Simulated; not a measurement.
**I₃P (SMILES IP(I)I): density, localisation and related maps**

Input

```
crystal:
  periodic: [false, false, false]
  atoms:
    - {symbol: I, position_ang: [-1.736783, -0.617785, -1.683620]}
    - {symbol: I, position_ang: [0.283159, -0.700853, 1.668049]}
    - {symbol: I, position_ang: [1.684743, 1.263950, -1.413467]}
    - {symbol: P, position_ang: [-0.435533, 0.866270, -0.145515]}
basis:
  gaussian:
    orbitals: def2-TZVPD
hamiltonian:
  xc: pbe0
output:
  forces: true
  orbitals: {seedname: orbitals}
```

Launched as:

```sh
dft run input.yaml --threads 1 --pin off --max-ram 2610MiB --events-out events.jsonl --progress --plain --runs-dir runs
```

Geometry: B3LYP-D3(BJ)/def2-SVP; core potentials replace the inner electrons of I.

These are results of isolated molecule in a Gaussian basis; Kohn-Sham density functional theory, functional PBE0, not measurements.

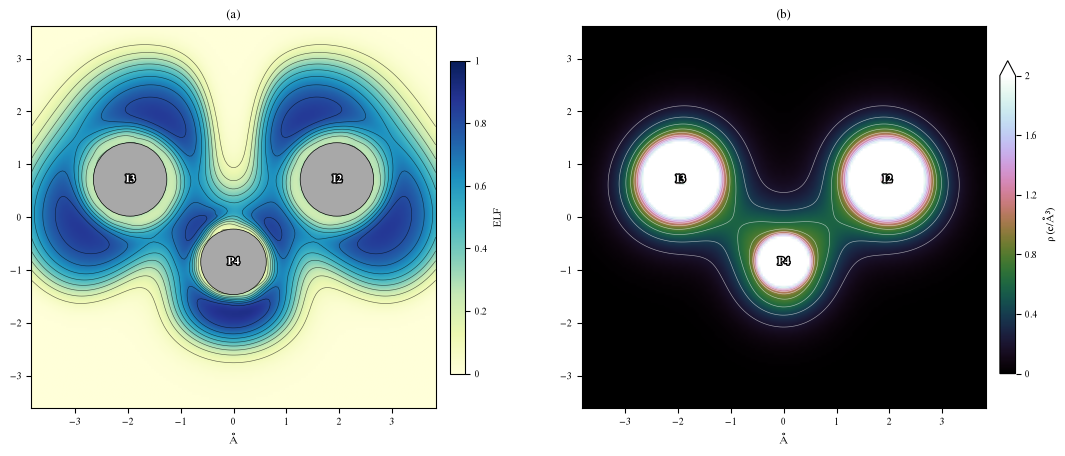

Figure 1. (a) ELF; (b) electron density on the plane of atoms I2, P4 and I3. Grey discs cover the atomic cores in the ELF map.

> What does the map show?

The plane passes through I and P nuclei. P–I (2.50 Å): ρ is about 0.59 e/Å³ halfway; the ELF peaks at about 0.85 between the atoms, as expected for a shared electron pair. The ELF also peaks beside I3 and I2, away from the bonds: lone-pair regions.

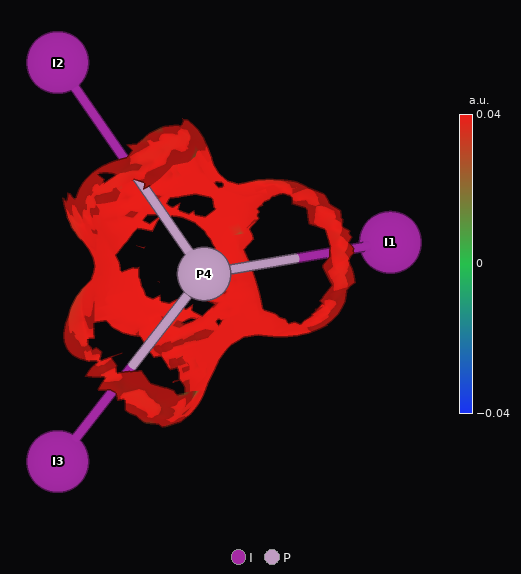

Figure 2. Non-covalent interaction (NCI) plot: the surface where the reduced density gradient is 0.5, for densities under 0.05 a.u., coloured by sign(λ₂)ρ; seen at a tilt.

> What holds or crowds the atoms apart from the covalent bonds?

Near P4, I3 and I2: mostly steric crowding (olive to red).

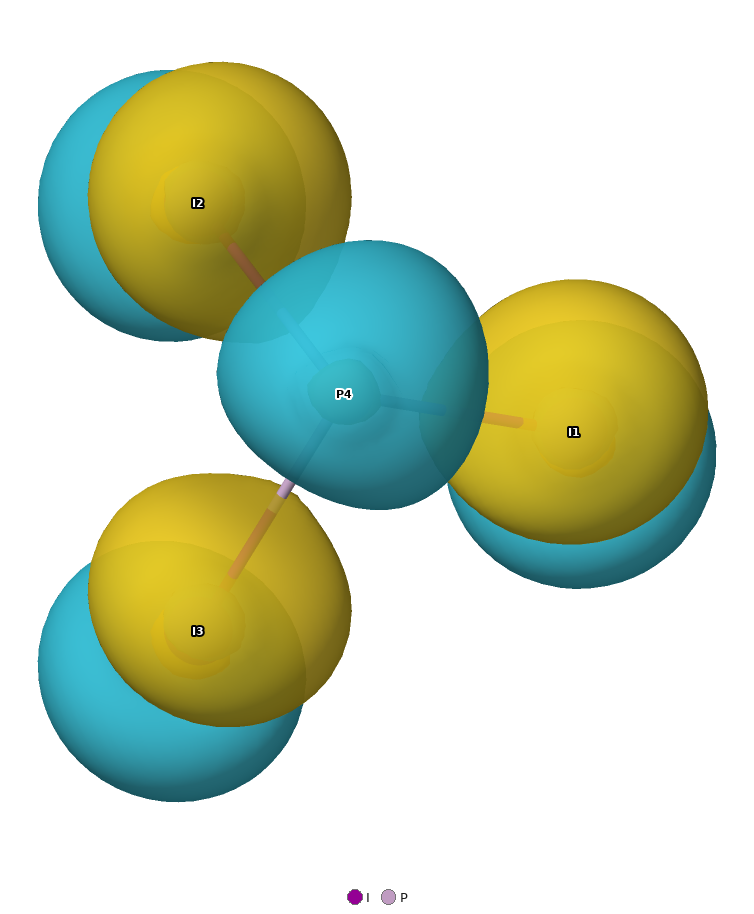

Figure 3. The HOMO at ±0.08 Å⁻³ᐟ² (yellow and cyan are the two phases), seen at a tilt.

> Describe this orbital and give its energy.

Its weight (Hirshfeld) is mainly on P4 (about 25 %), I1 (about 25 %), I2 (about 25 %) and I3 (about 25 %). Its energy is −7.43 eV.

Time and hardware: the run behind this (4 atoms in its input) took 25 s of wall time on one thread of Arm Neoverse V1. The host was shared with other jobs. The program was a development build.
